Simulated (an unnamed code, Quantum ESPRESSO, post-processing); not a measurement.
# Charging Ag(111), 4 layers, one monolayer of S on fcc sites, part 3 of 5

How does the Fermi level of Ag(111), 4 layers, one monolayer of S on fcc sites move as charge is added against a counter-electrode?

Quantum ESPRESSO 7.5; plane-wave DFT, PBE, GBRV ultrasoft pseudopotentials; geometry by the unnamed code with PAW datasets.

So far. Step 3 (SCF with pw.x: charge -0.0217 e): Gauss's law asks for a slope of 180.95 q/A = -0.542 eV/Å in the gap; the run gives -0.542. Step 4 (Self-consistent run: charge -0.0109 e): The electrode's potential over the Fermi level goes from 3.141 to 4.394 eV, the far face's from 4.452 to 4.451 eV.

### Step 5. Ground state

The input, q2.in:

```
&control
  prefix = 'q2'
  outdir = './out'
  pseudo_dir = './pseudo'
  calculation = 'scf'
  tprnfor = .true.
/
&system
  ibrav = 0
  nat = 5
  ntyp = 2
  ecutwfc = 40
  ecutrho = 200
  occupations = 'smearing'
  smearing = 'mv'
  degauss = 0.02
  assume_isolated = 'esm'
  esm_bc = 'bc3'
  tot_charge = 0.0
/
&electrons
  conv_thr = 1e-08
  mixing_beta = 0.4
  electron_maxstep = 120
  mixing_mode = 'local-TF'
  startingpot = 'file'
/
ATOMIC_SPECIES
  Ag  107.8682  ag_pbe_v1.4.uspp.F.UPF
  S   32.0600  s_pbe_v1.4.uspp.F.UPF
CELL_PARAMETERS angstrom
  2.89206673507891 0.00000000002887 0.00000000000000
  1.44603336751446 2.50460326203269 0.00000000000000
  0.00000000000000 0.00000000000000 25.08408780300000
ATOMIC_POSITIONS crystal
  Ag  -0.000000000000 -0.000000000000 -0.103868580751
  Ag  0.333333333333 0.333333333333 -0.009730710551
  Ag  0.666666666667 0.666666666667 0.086340032465
  Ag  -0.000000000000 -0.000000000000 0.182256196770
  S   0.333333333333 0.333333333333 0.268889530785
K_POINTS automatic
  12 12 1 0 0 0
```

Launch:

```bash
> cp -r out/q1.save out/q2.save
> OMP_NUM_THREADS=1 mpirun -n 4 pw.x -nk 4 -in q2.in > q2.out
```

The program printed:

```text
[banner, memory and clock lines left out]
Program PWSCF v.7.5 starts
[...]
Message from routine setup:
[...]
number of electrons       =        82.00
     number of Kohn-Sham states=           49
     kinetic-energy cutoff     =      40.0000  Ry
     charge density cutoff     =     200.0000  Ry
[...]
number of k points=    19  Marzari-Vanderbilt smearing, width (Ry)=  0.0200
[...]
Dense  grid:    58797 G-vectors     FFT dimensions: (  25,  25, 216)
[...]
The initial density is read from file :
[...]
negative rho (up, down):  2.002E-03 0.000E+00
     Starting wfcs are   56 randomized atomic wfcs
[...]
negative rho (up, down):  2.273E-03 0.000E+00
[...]
estimated scf accuracy    <       0.97725694 Ry
[...]
negative rho (up, down):  2.859E-03 0.000E+00
[...]
estimated scf accuracy    <       0.31895279 Ry
[...]
negative rho (up, down):  2.233E-03 0.000E+00
[...]
estimated scf accuracy    <       0.00928192 Ry
[...]
negative rho (up, down):  1.828E-03 0.000E+00
[...]
estimated scf accuracy    <       0.00402697 Ry
[...]
negative rho (up, down):  1.210E-03 0.000E+00
[...]
estimated scf accuracy    <       0.00218170 Ry
[...]
negative rho (up, down):  9.564E-04 0.000E+00
[...]
estimated scf accuracy    <       0.00714350 Ry
[...]
negative rho (up, down):  7.391E-04 0.000E+00
[...]
estimated scf accuracy    <       0.00237622 Ry
[...]
negative rho (up, down):  8.769E-04 0.000E+00
[...]
estimated scf accuracy    <       0.00173682 Ry
[...]
negative rho (up, down):  1.032E-03 0.000E+00
[...]
estimated scf accuracy    <       0.00030889 Ry
[...]
negative rho (up, down):  1.111E-03 0.000E+00
[...]
estimated scf accuracy    <       0.00016978 Ry
[...]
negative rho (up, down):  1.499E-03 0.000E+00
[...]
estimated scf accuracy    <       0.00023974 Ry
[...]
negative rho (up, down):  1.661E-03 0.000E+00
[...]
estimated scf accuracy    <       0.00002607 Ry
[...]
negative rho (up, down):  1.681E-03 0.000E+00
[...]
estimated scf accuracy    <       0.00002354 Ry
[...]
negative rho (up, down):  1.979E-03 0.000E+00
[...]
estimated scf accuracy    <       0.00002104 Ry
[...]
negative rho (up, down):  1.994E-03 0.000E+00
[...]
estimated scf accuracy    <       0.00000325 Ry
[...]
negative rho (up, down):  1.971E-03 0.000E+00
[...]
estimated scf accuracy    <       0.00000073 Ry
[...]
negative rho (up, down):  1.997E-03 0.000E+00
[...]
estimated scf accuracy    <       0.00000059 Ry
[...]
negative rho (up, down):  2.018E-03 0.000E+00
[...]
estimated scf accuracy    <       0.00000006 Ry
[...]
negative rho (up, down):  2.017E-03 0.000E+00
[...]
estimated scf accuracy    <       0.00000007 Ry
[...]
negative rho (up, down):  2.013E-03 0.000E+00
[...]
estimated scf accuracy    <       0.00000005 Ry
[...]
negative rho (up, down):  2.022E-03 0.000E+00
[...]
the Fermi energy is    -5.6673 ev
!    total energy              =   -1206.48728255 Ry
     estimated scf accuracy    <          8.8E-09 Ry
     smearing contrib. (-TS)   =      -0.00166419 Ry
     internal energy E=F+TS    =   -1206.48561836 Ry
[...]
one-electron contribution = -116751.35368786 Ry
     hartree contribution      =   58351.08061256 Ry
     xc contribution           =    -124.24811868 Ry
     ewald contribution        =   57318.03557562 Ry
     convergence has been achieved in  21 iterations
     negative rho (up, down):  2.022E-03 0.000E+00
[...]
Total force =     0.007396     Total SCF correction =     0.001055
[...]
```

Numbers from this step:

- Fermi energy: -5.667 eV
- vacuum line at the lower end of the cell, over the Fermi level: 4.461 eV
- slope of the potential above: -3.69e-5 eV/Å
- vacuum line at the upper end of the cell, over the Fermi level: 5.667 eV

The run needed 21 iterations to bring the estimated error under 1e-08 Ry.

The electrode's potential over the Fermi level goes from 4.394 to 5.667 eV, the far face's from 4.451 to 4.461 eV.

### Step 6. Ground state: charge 0.0109 e

q3.in, as its differences from the input of step 5:

```diff
@@ -1,3 +1,3 @@
 &control
-  prefix = 'q2'
+  prefix = 'q3'
   outdir = './out'
@@ -18,3 +18,3 @@
   esm_bc = 'bc3'
-  tot_charge = 0.0
+  tot_charge = 0.0109
 /
```

Launch:

```bash
> cp -r out/q2.save out/q3.save
> OMP_NUM_THREADS=1 mpirun -n 4 pw.x -nk 4 -in q3.in > q3.out
```

The program printed:

```text
[banner, memory and clock lines left out]
Program PWSCF v.7.5 starts
[...]
Message from routine setup:
[...]
number of electrons       =        81.99
     number of Kohn-Sham states=           49
     kinetic-energy cutoff     =      40.0000  Ry
     charge density cutoff     =     200.0000  Ry
[...]
number of k points=    19  Marzari-Vanderbilt smearing, width (Ry)=  0.0200
[...]
Dense  grid:    58797 G-vectors     FFT dimensions: (  25,  25, 216)
[...]
The initial density is read from file :
[...]
negative rho (up, down):  2.022E-03 0.000E+00
     Starting wfcs are   56 randomized atomic wfcs
[...]
negative rho (up, down):  2.281E-03 0.000E+00
[...]
estimated scf accuracy    <       0.97499862 Ry
[...]
negative rho (up, down):  2.853E-03 0.000E+00
[...]
estimated scf accuracy    <       0.31457808 Ry
[...]
negative rho (up, down):  2.230E-03 0.000E+00
[...]
estimated scf accuracy    <       0.00786344 Ry
[...]
negative rho (up, down):  1.836E-03 0.000E+00
[...]
estimated scf accuracy    <       0.00317521 Ry
[...]
negative rho (up, down):  1.243E-03 0.000E+00
[...]
estimated scf accuracy    <       0.00203873 Ry
[...]
negative rho (up, down):  9.625E-04 0.000E+00
[...]
estimated scf accuracy    <       0.00492761 Ry
[...]
negative rho (up, down):  7.685E-04 0.000E+00
[...]
estimated scf accuracy    <       0.00141252 Ry
[...]
negative rho (up, down):  9.247E-04 0.000E+00
[...]
estimated scf accuracy    <       0.00164107 Ry
[...]
negative rho (up, down):  1.081E-03 0.000E+00
[...]
estimated scf accuracy    <       0.00017216 Ry
[...]
negative rho (up, down):  1.118E-03 0.000E+00
[...]
estimated scf accuracy    <       0.00017705 Ry
[...]
negative rho (up, down):  1.365E-03 0.000E+00
[...]
estimated scf accuracy    <       0.00017739 Ry
[...]
negative rho (up, down):  1.588E-03 0.000E+00
[...]
estimated scf accuracy    <       0.00005531 Ry
[...]
negative rho (up, down):  1.830E-03 0.000E+00
[...]
estimated scf accuracy    <       0.00005744 Ry
[...]
negative rho (up, down):  1.908E-03 0.000E+00
[...]
estimated scf accuracy    <       0.00000681 Ry
[...]
negative rho (up, down):  1.893E-03 0.000E+00
[...]
estimated scf accuracy    <       0.00000313 Ry
[...]
negative rho (up, down):  2.011E-03 0.000E+00
[...]
estimated scf accuracy    <       0.00000130 Ry
[...]
negative rho (up, down):  2.014E-03 0.000E+00
[...]
estimated scf accuracy    <       0.00000032 Ry
[...]
negative rho (up, down):  2.014E-03 0.000E+00
[...]
estimated scf accuracy    <       0.00000007 Ry
[...]
negative rho (up, down):  2.023E-03 0.000E+00
[...]
estimated scf accuracy    <       0.00000006 Ry
[...]
negative rho (up, down):  2.039E-03 0.000E+00
[...]
estimated scf accuracy    <       0.00000002 Ry
[...]
negative rho (up, down):  2.041E-03 0.000E+00
[...]
the Fermi energy is    -6.9489 ev
!    total energy              =   -1206.48221977 Ry
     estimated scf accuracy    <          9.9E-09 Ry
     smearing contrib. (-TS)   =      -0.00159250 Ry
     internal energy E=F+TS    =   -1206.48062727 Ry
[...]
one-electron contribution = -116743.64917934 Ry
     hartree contribution      =   58343.37403572 Ry
     xc contribution           =    -124.24105927 Ry
     ewald contribution        =   57318.03557562 Ry
     convergence has been achieved in  21 iterations
     negative rho (up, down):  2.041E-03 0.000E+00
[...]
Total force =     0.007400     Total SCF correction =     0.001159
[...]
```

Read from the output:

| Property | Result |
| --- | --- |
| Fermi energy | -6.949 eV |
| slope of the potential above | 0.2720 eV/Å |
| vacuum line at the upper end of the cell, over the Fermi level | 6.949 eV |

The electrode's potential over the Fermi level goes from 5.667 to 6.949 eV, the far face's from 4.461 to 4.461 eV.

### Step 7. SCF with pw.x: charge 0.0217 e

q4.in, as its differences from the input of step 6:

```diff
@@ -1,3 +1,3 @@
 &control
-  prefix = 'q3'
+  prefix = 'q4'
   outdir = './out'
@@ -18,3 +18,3 @@
   esm_bc = 'bc3'
-  tot_charge = 0.0109
+  tot_charge = 0.0217
 /
```

Launch:

```bash
> cp -r out/q3.save out/q4.save
> OMP_NUM_THREADS=1 mpirun -n 4 pw.x -nk 4 -in q4.in > q4.out
```

The program printed:

```text
[banner, memory and clock lines left out]
Program PWSCF v.7.5 starts
[...]
Message from routine setup:
[...]
number of electrons       =        81.98
     number of Kohn-Sham states=           49
     kinetic-energy cutoff     =      40.0000  Ry
     charge density cutoff     =     200.0000  Ry
[...]
number of k points=    19  Marzari-Vanderbilt smearing, width (Ry)=  0.0200
[...]
Dense  grid:    58797 G-vectors     FFT dimensions: (  25,  25, 216)
[...]
The initial density is read from file :
[...]
negative rho (up, down):  2.041E-03 0.000E+00
     Starting wfcs are   56 randomized atomic wfcs
[...]
negative rho (up, down):  2.283E-03 0.000E+00
[...]
estimated scf accuracy    <       0.96952602 Ry
[...]
negative rho (up, down):  2.834E-03 0.000E+00
[...]
estimated scf accuracy    <       0.30838520 Ry
[...]
negative rho (up, down):  2.209E-03 0.000E+00
[...]
estimated scf accuracy    <       0.00701374 Ry
[...]
negative rho (up, down):  1.824E-03 0.000E+00
[...]
estimated scf accuracy    <       0.00255271 Ry
[...]
negative rho (up, down):  1.266E-03 0.000E+00
[...]
estimated scf accuracy    <       0.00181262 Ry
[...]
negative rho (up, down):  9.977E-04 0.000E+00
[...]
estimated scf accuracy    <       0.00342314 Ry
[...]
negative rho (up, down):  7.962E-04 0.000E+00
[...]
estimated scf accuracy    <       0.00085998 Ry
[...]
negative rho (up, down):  9.369E-04 0.000E+00
[...]
estimated scf accuracy    <       0.00153405 Ry
[...]
negative rho (up, down):  1.121E-03 0.000E+00
[...]
estimated scf accuracy    <       0.00015770 Ry
[...]
negative rho (up, down):  1.181E-03 0.000E+00
[...]
estimated scf accuracy    <       0.00016764 Ry
[...]
negative rho (up, down):  1.516E-03 0.000E+00
[...]
estimated scf accuracy    <       0.00013891 Ry
[...]
negative rho (up, down):  1.603E-03 0.000E+00
[...]
estimated scf accuracy    <       0.00004739 Ry
[...]
negative rho (up, down):  1.862E-03 0.000E+00
[...]
estimated scf accuracy    <       0.00003508 Ry
[...]
negative rho (up, down):  1.969E-03 0.000E+00
[...]
estimated scf accuracy    <       0.00000170 Ry
[...]
negative rho (up, down):  1.943E-03 0.000E+00
[...]
estimated scf accuracy    <       0.00000207 Ry
[...]
negative rho (up, down):  1.963E-03 0.000E+00
[...]
estimated scf accuracy    <       0.00000128 Ry
[...]
negative rho (up, down):  2.041E-03 0.000E+00
[...]
estimated scf accuracy    <       0.00000131 Ry
[...]
negative rho (up, down):  2.030E-03 0.000E+00
[...]
estimated scf accuracy    <       0.00000187 Ry
[...]
negative rho (up, down):  2.039E-03 0.000E+00
[...]
estimated scf accuracy    <       0.00000064 Ry
[...]
negative rho (up, down):  2.041E-03 0.000E+00
[...]
estimated scf accuracy    <       0.00000004 Ry
[...]
negative rho (up, down):  2.043E-03 0.000E+00
[...]
estimated scf accuracy    <       0.00000002 Ry
[...]
negative rho (up, down):  2.046E-03 0.000E+00
[...]
estimated scf accuracy    <       0.00000002 Ry
[...]
negative rho (up, down):  2.057E-03 0.000E+00
[...]
estimated scf accuracy    <       0.00000001 Ry
[...]
negative rho (up, down):  2.058E-03 0.000E+00
[...]
the Fermi energy is    -8.2233 ev
!    total energy              =   -1206.47619339 Ry
     estimated scf accuracy    <          4.9E-09 Ry
     smearing contrib. (-TS)   =      -0.00151676 Ry
     internal energy E=F+TS    =   -1206.47467663 Ry
[...]
one-electron contribution = -116735.93320075 Ry
     hartree contribution      =   58335.65670823 Ry
     xc contribution           =    -124.23375973 Ry
     ewald contribution        =   57318.03557562 Ry
     convergence has been achieved in  24 iterations
     negative rho (up, down):  2.058E-03 0.000E+00
[...]
Total force =     0.007361     Total SCF correction =     0.000619
[...]
```

This step gave:

| Quantity | Value |
| --- | --- |
| Fermi energy | -8.223 eV |
| vacuum line at the lower end of the cell, over the Fermi level | 4.448 eV |
| slope of the potential above | 0.5415 eV/Å |
| vacuum line at the upper end of the cell, over the Fermi level | 8.223 eV |

The electrode's potential over the Fermi level goes from 6.949 to 8.223 eV, the far face's from 4.461 to 4.448 eV.

### Step 8. SCF with pw.x: charge 0.0435 e

q5.in, as its differences from the input of step 7:

```diff
@@ -1,3 +1,3 @@
 &control
-  prefix = 'q4'
+  prefix = 'q5'
   outdir = './out'
@@ -18,3 +18,3 @@
   esm_bc = 'bc3'
-  tot_charge = 0.0217
+  tot_charge = 0.0435
 /
```

Launch:

```bash
> cp -r out/q4.save out/q5.save
> OMP_NUM_THREADS=1 mpirun -n 4 pw.x -nk 4 -in q5.in > q5.out
```

The program printed:

```text
[banner, memory and clock lines left out]
Program PWSCF v.7.5 starts
[...]
Message from routine setup:
[...]
number of electrons       =        81.96
     number of Kohn-Sham states=           49
     kinetic-energy cutoff     =      40.0000  Ry
     charge density cutoff     =     200.0000  Ry
[...]
number of k points=    19  Marzari-Vanderbilt smearing, width (Ry)=  0.0200
[...]
Dense  grid:    58797 G-vectors     FFT dimensions: (  25,  25, 216)
[...]
The initial density is read from file :
[...]
negative rho (up, down):  2.057E-03 0.000E+00
     Starting wfcs are   56 randomized atomic wfcs
[...]
negative rho (up, down):  3.740E-03 0.000E+00
[...]
estimated scf accuracy    <       4.13634023 Ry
[...]
negative rho (up, down):  5.353E-03 0.000E+00
[...]
estimated scf accuracy    <       1.15870309 Ry
[...]
negative rho (up, down):  3.927E-03 0.000E+00
[...]
estimated scf accuracy    <       0.01942887 Ry
[...]
negative rho (up, down):  2.159E-03 0.000E+00
[...]
estimated scf accuracy    <       0.03606747 Ry
[...]
negative rho (up, down):  1.944E-03 0.000E+00
[...]
estimated scf accuracy    <       0.00681673 Ry
[...]
negative rho (up, down):  7.377E-04 0.000E+00
[...]
estimated scf accuracy    <       0.00537798 Ry
[...]
negative rho (up, down):  3.874E-04 0.000E+00
[...]
estimated scf accuracy    <       0.00688528 Ry
[...]
negative rho (up, down):  3.358E-04 0.000E+00
[...]
estimated scf accuracy    <       0.01438629 Ry
[...]
negative rho (up, down):  5.379E-04 0.000E+00
[...]
estimated scf accuracy    <       0.00712986 Ry
[...]
negative rho (up, down):  6.980E-04 0.000E+00
[...]
estimated scf accuracy    <       0.00034242 Ry
[...]
negative rho (up, down):  6.384E-04 0.000E+00
[...]
estimated scf accuracy    <       0.00050313 Ry
[...]
negative rho (up, down):  1.165E-03 0.000E+00
[...]
estimated scf accuracy    <       0.00012214 Ry
[...]
negative rho (up, down):  1.474E-03 0.000E+00
[...]
estimated scf accuracy    <       0.00008063 Ry
[...]
negative rho (up, down):  1.728E-03 0.000E+00
[...]
estimated scf accuracy    <       0.00006456 Ry
[...]
negative rho (up, down):  1.938E-03 0.000E+00
[...]
estimated scf accuracy    <       0.00001934 Ry
[...]
negative rho (up, down):  1.955E-03 0.000E+00
[...]
estimated scf accuracy    <       0.00000865 Ry
[...]
negative rho (up, down):  2.052E-03 0.000E+00
[...]
estimated scf accuracy    <       0.00001512 Ry
[...]
negative rho (up, down):  2.047E-03 0.000E+00
[...]
estimated scf accuracy    <       0.00000794 Ry
[...]
negative rho (up, down):  2.074E-03 0.000E+00
[...]
estimated scf accuracy    <       0.00000099 Ry
[...]
negative rho (up, down):  2.065E-03 0.000E+00
[...]
estimated scf accuracy    <       0.00000020 Ry
[...]
negative rho (up, down):  2.077E-03 0.000E+00
[...]
estimated scf accuracy    <       0.00000007 Ry
[...]
negative rho (up, down):  2.081E-03 0.000E+00
[...]
estimated scf accuracy    <       0.00000046 Ry
[...]
negative rho (up, down):  2.082E-03 0.000E+00
[...]
estimated scf accuracy    <       0.00000034 Ry
[...]
negative rho (up, down):  2.087E-03 0.000E+00
[...]
estimated scf accuracy    <       0.00000014 Ry
[...]
negative rho (up, down):  2.092E-03 0.000E+00
[...]
estimated scf accuracy    <       0.00000007 Ry
[...]
negative rho (up, down):  2.093E-03 0.000E+00
[...]
estimated scf accuracy    <       0.00000002 Ry
[...]
negative rho (up, down):  2.089E-03 0.000E+00
[...]
estimated scf accuracy    <       0.00000001 Ry
[...]
negative rho (up, down):  2.090E-03 0.000E+00
[...]
estimated scf accuracy    <       0.00000001 Ry
[...]
negative rho (up, down):  2.091E-03 0.000E+00
[...]
estimated scf accuracy    <       0.00000001 Ry
[...]
negative rho (up, down):  2.093E-03 0.000E+00
[...]
estimated scf accuracy    <       0.00000001 Ry
[...]
negative rho (up, down):  2.087E-03 0.000E+00
[...]
the Fermi energy is   -10.8151 ev
!    total energy              =   -1206.46093854 Ry
     estimated scf accuracy    <          1.9E-09 Ry
     smearing contrib. (-TS)   =      -0.00134798 Ry
     internal energy E=F+TS    =   -1206.45959056 Ry
[...]
one-electron contribution = -116720.36838738 Ry
     hartree contribution      =   58320.09235624 Ry
     xc contribution           =    -124.21913505 Ry
     ewald contribution        =   57318.03557562 Ry
     convergence has been achieved in  31 iterations
     negative rho (up, down):  2.087E-03 0.000E+00
[...]
Total force =     0.007447     Total SCF correction =     0.000355
[...]
```

Numbers from this step:

* Fermi energy: -10.82 eV
* vacuum line at the lower end of the cell, over the Fermi level: 4.453 eV
* slope of the potential above: 1.085 eV/Å
* vacuum line at the upper end of the cell, over the Fermi level: 10.81 eV

The electrode's potential over the Fermi level goes from 8.223 to 10.814 eV, the far face's from 4.448 to 4.453 eV.

Gauss's law asks for a slope of 180.95 q/A = 1.087 eV/Å in the gap; the run gives 1.085.

Each curve counts from the Fermi level of its own run.

The potential energy (potential at -0.0217 e) oscillates, so the rows of the table below give means over windows of 2.38 Å about each position, cut where the curve ends. Its maxima inside the range that stand out by 2 % of the span (Å: eV): -1.4: 0.741, 0.9: 1.01, 3.4: 1.08, 5.7: 0.500, 8.6: 5.08. Its minima: -2.5: -22.4, -0.2: -22.8, 2.2: -22.6, 4.5: -22.7, 6.7: -17.3.

The runs together. Potential energy against z; means over each step:

```csv
z (Å),potential at -0.0217 e (eV),potential at -0.0109 e (eV),potential at 0 e (eV),potential at 0.0109 e (eV),potential at 0.0217 e (eV),potential at 0.0435 e (eV)
-11.35,4.45,4.45,4.46,4.46,4.45,4.45
-8.97,4.45,4.45,4.46,4.46,4.45,4.45
-6.59,4.44,4.44,4.45,4.45,4.44,4.45
-4.21,1.70,1.70,1.71,1.71,1.70,1.70
-1.83,-8.87,-8.87,-8.86,-8.86,-8.87,-8.87
0.55,-8.54,-8.54,-8.54,-8.54,-8.55,-8.54
2.93,-8.58,-8.58,-8.57,-8.57,-8.57,-8.57
5.31,-9.55,-9.55,-9.54,-9.53,-9.53,-9.51
7.69,-2.37,-2.29,-2.21,-2.12,-2.04,-1.86
10.07,4.47,5.06,5.66,6.27,6.88,8.12
```

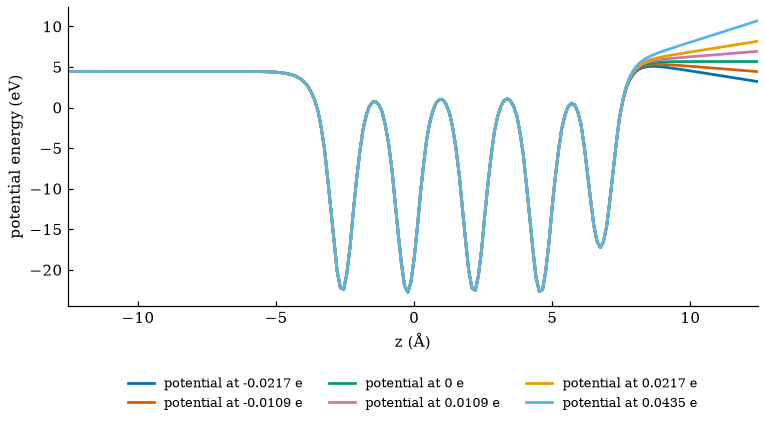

Potential energy, plotted against z.

### Step 9. Potential against charge, and the capacitance

Numbers from this step:

* mean capacitance (straight-line fit): 1.879 μF/cm²
* effective gap ε₀/C: 4.712 Å

Electrode's potential less the Fermi level against charge of the slab:

```csv
charge of the slab (1e13 e/cm²),electrode's potential less the Fermi level (eV)
-3.00,3.14
-1.50,4.39
0.00,5.67
1.50,6.95
3.00,8.22
6.01,10.8
```

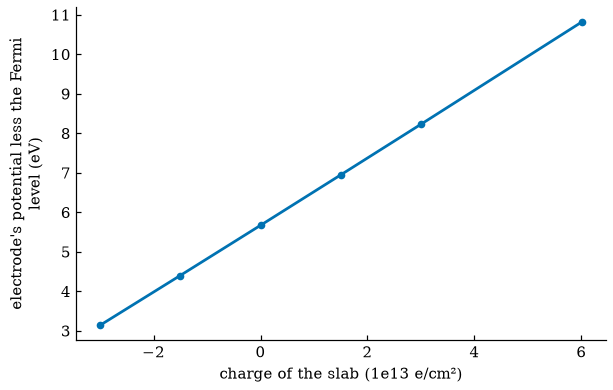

Electrode's potential less the Fermi level, plotted against charge of the slab.

Differential capacitance against charge of the slab:

```csv
charge of the slab (1e13 e/cm²),differential capacitance (μF/cm²)
-2.25,1.91
-0.75,1.89
0.75,1.88
2.25,1.88
4.50,1.86
```

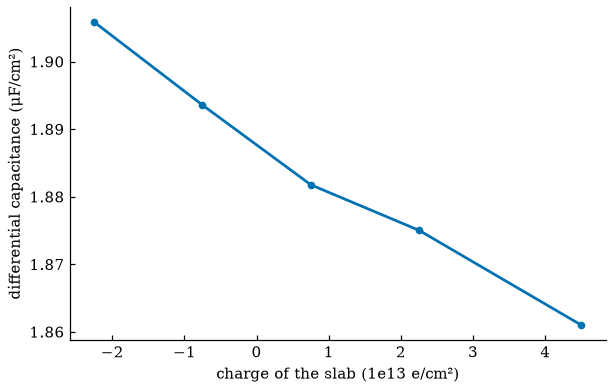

Differential capacitance against charge of the slab.

(Continued in part 4 of 5.)

[Logs are printed without paths, hosts, clocks, repeated set-up lines and the standing remarks that a program may print on its own settings, such as how far it seeks lower states.]

[Hosts, paths, dates, database ids (printed as entryN), source tags and the programs' standing remarks are cut or masked in the printed files.]

[Maps of the electrostatic potential energy from the unnamed code leave out the sawtooth potential of an applied field or a dipole correction, so their vacuum need not be flat; planar profiles and work functions include it.]
